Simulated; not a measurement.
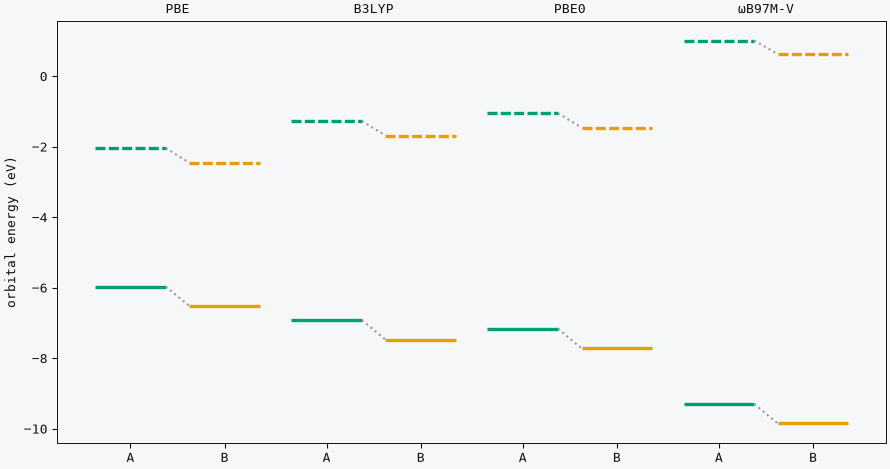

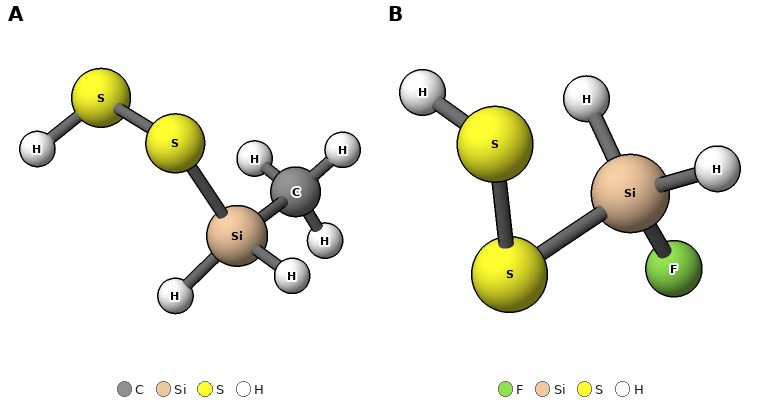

One change: A, CH₆S₂Si (SMILES C[SiH2]SS), becomes B, SiH₃S₂F (SMILES F[SiH2]SS). CH₃ on Si is replaced by F. HOMO (solid) and LUMO (dashed) computed in def2-TZVPP at PBE0-D4/def2-TZVP geometries, both minima by their frequencies, gas phase. Empty levels above zero depend strongly on the basis.

### What does the change do to HOMO and LUMO?

PBE: the HOMO falls by 0.55 eV, the LUMO falls by 0.41 eV, and the separation goes from 3.93 to 4.06 eV. B3LYP: the HOMO falls by 0.55 eV, the LUMO falls by 0.41 eV, and the separation goes from 5.65 to 5.79 eV. PBE0: the HOMO falls by 0.56 eV, the LUMO falls by 0.41 eV, and the separation goes from 6.11 to 6.26 eV. ωB97M-V: the HOMO falls by 0.55 eV, the LUMO falls by 0.38 eV, and the separation goes from 10.31 to 10.48 eV.

### Do the functionals agree on the effect?

They agree on the direction for both levels; the HOMO shift lies between −0.56 and −0.55 eV and the LUMO shift between −0.41 and −0.38 eV, while the separations themselves differ by up to 6.4 eV between functionals.

Note: one conformer of each flexible molecule.
